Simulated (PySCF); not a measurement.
# Single-point calculation, with input and output: CuHO (charge +1)

- system: CuHO, charge +1, multiplicity 2
- method: B3LYP/6-31G*, UKS (PySCF 2.14.0)

The geometry is that of the parent species in another charge or spin state. The geometry comes from this level: PBE0-D4/def2-TZVP.

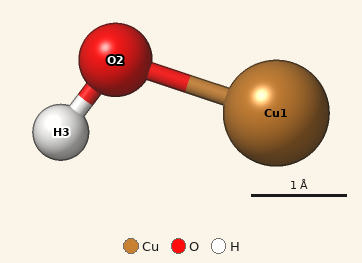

*The structure (ball-and-stick view, seen on its broad side; atoms are numbered from 1 in the order of the input). Sticks mark near contacts.*

The input (job.py):
```python
from pyscf import gto, dft

mol = gto.M(
    atom='Cu -1.152790 0.285260 -0.596950; O 0.412870 0.307820 0.260030; H 0.739920 -0.593080 0.336920',
    charge=1,
    verbose=3,
    spin=1,
    max_memory=1860,
    basis='6-31g*',
)

ks = dft.UKS(mol)
ks.xc = 'b3lyp'
ks.conv_tol = 1e-10
ks.grids.level = 5
ks.kernel()
if not ks.converged:
    ks = ks.newton().run(ks.mo_coeff, ks.mo_occ)

e_tot = ks.e_tot
print(f'total energy: {e_tot:.8f} hartree')
```

Command:
```bash
OMP_NUM_THREADS=1 python job.py
```

Output:
```
WARN: HOMO -0.0900867588112639 >= LUMO -0.0900867588112634

converged SCF energy = -1715.72552887764  <S^2> = 0.75556086  2S+1 = 2.0055532
total energy: -1715.72552888 hartree
```

Summary:

```json
{"quantity": "outcome", "value": "converged"}
{"quantity": "total energy", "value": "−1715.725529 hartree"}
{"quantity": "basis functions", "value": "50"}
{"quantity": "⟨S²⟩", "value": "0.756"}
{"quantity": "hardware", "value": "1 thread of Arm Neoverse V2, 112 GiB of memory available, shared host"}
{"quantity": "wall time", "value": "13 s"}
{"quantity": "peak memory", "value": "0.28 GiB"}
```

Remarks:

Further notes kept with the run: dipole of an ion depends on the origin.
